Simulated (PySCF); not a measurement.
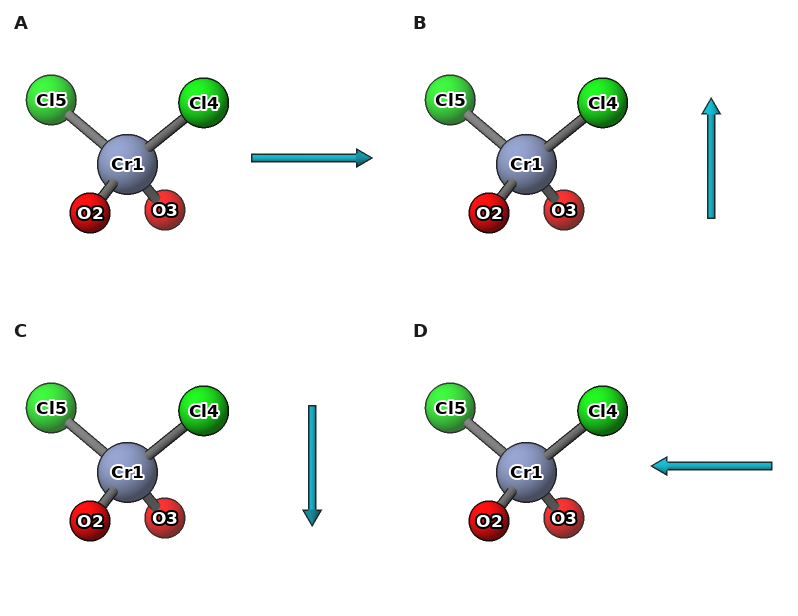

The same molecule four times, each with an arrow. The species is neutral and a spin singlet. The geometry was computed by an optimisation with B3LYP/def2-SVP. Properties computed with RKS-based B3LYP, Cr def2-SVP, O def2-SVP, Cl def2-SVP; non-relativistic; density fitting (PySCF 2.14.0).

Which arrow points along the dipole moment, from the negative to the positive end?

Answer. B. The dipole moment is 0.67 D; it points from the side of O2, O3 to the side of Cl4, Cl5 (the outermost atoms at the two ends).

The search tried a few shapes and spins; others may lie lower.

The PySCF run behind this (5 atoms in its input) took 29 s of wall time on 4 threads (processor not recorded).
